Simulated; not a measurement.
## Electronic structure of GdRu3 in real space

```cif
data_structure
_symmetry_space_group_name_H-M 'P 1'
_symmetry_Int_Tables_number 1
_cell_length_a 4.0684
_cell_length_b 4.0684
_cell_length_c 8.1368
_cell_angle_alpha 90.000
_cell_angle_beta 90.000
_cell_angle_gamma 90.000
_cell_volume 134.68
loop_
_atom_site_label
_atom_site_type_symbol
_atom_site_fract_x
_atom_site_fract_y
_atom_site_fract_z
_atom_site_occupancy
Gd1 Gd 0.00000 0.00000 0.00000 1
Ru1 Ru 0.00000 0.50000 0.25000 1
Ru2 Ru 0.50000 0.50000 0.00000 1
Ru3 Ru 0.50000 0.00000 0.25000 1
Gd2 Gd 0.00000 0.00000 0.50000 1
Ru4 Ru 0.00000 0.50000 0.75000 1
Ru5 Ru 0.50000 0.50000 0.50000 1
Ru6 Ru 0.50000 0.00000 0.75000 1
```

Space group Pm-3m; started from the AuCu3 prototype, which need not be the ambient phase; Hubbard U of 6 eV on Gd f only; spin-polarised.

The calculation used DFT PBE+U, scalar-relativistic, plane waves, PAW.

In a PAW calculation such maps are meaningful between the atoms, not at the nuclei.

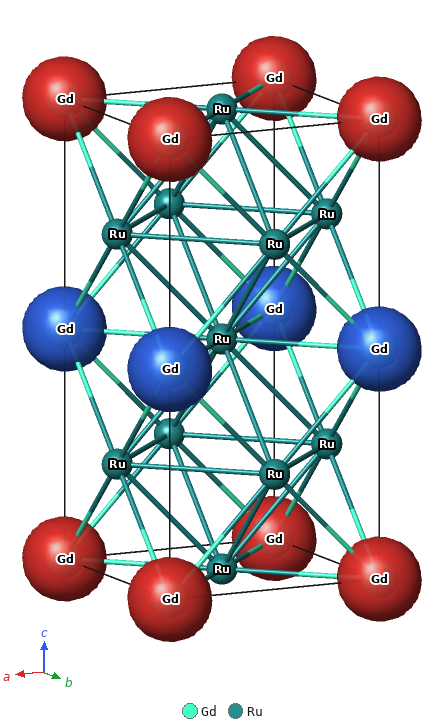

Figure 1. Isosurfaces of the spin density at +0.8 (red) and −0.8 e/Å³ (blue), seen at an oblique angle. Sticks mark near contacts.

Q: Describe the spin distribution.

A: The largest spin moments sit on Gd: +7.0 μB and −7.0 μB in one cell of 8 atoms, with smaller moments on other sites: Ru (±0.31 μB): antiferromagnetic in this solution, which needn't be the ground state, with some nearest magnetic neighbours parallel and some opposed. The cell of the calculation (8 atoms) carries 0.0 μB of net spin moment.

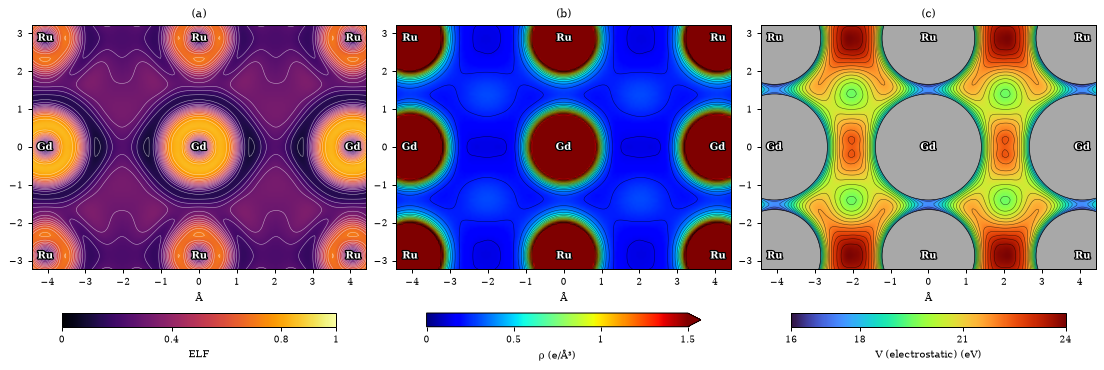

Figure 2. (a) ELF; (b) valence electron density; (c) electrostatic potential energy of an electron on the (110) plane of the cell of the magnetic structure. Grey discs cover the atomic cores in the potential map.

Q: Read the bonding off the picture.

A: The plane passes through Gd and Ru nuclei. Gd–Ru (2.88 Å): ρ at the midpoint is about 0.27 e/Å³; the ELF is about 0.15 at the midpoint: no localised pair shows between them. Between the atoms the lowest density in this plane is 0.13 e/Å³. The features right at Gd and Ru lie inside the PAW spheres, where the map follows smoothed inner orbitals and isn't to be read closely. Outside the cores the potential energy rises away from the atoms and is highest about 2.0 Å from the nearest atoms; its zero is arbitrary.

Q: Metal or insulator at this level of theory?

A: It is metallic or semimetallic at this level of theory: no gap opens.

Timing: the PBE+U single point behind this (8 atoms in its input) took 62 s of wall time on 2 threads of Arm Neoverse V2, with a peak memory of 1.2 GiB. Launch command: `dft run input.yaml --threads 2 --pin off --max-ram 2662MiB --backend cpu --events-out ev --progress --plain --runs-dir out`. The host was shared, so the time is rough. The program was a development build.
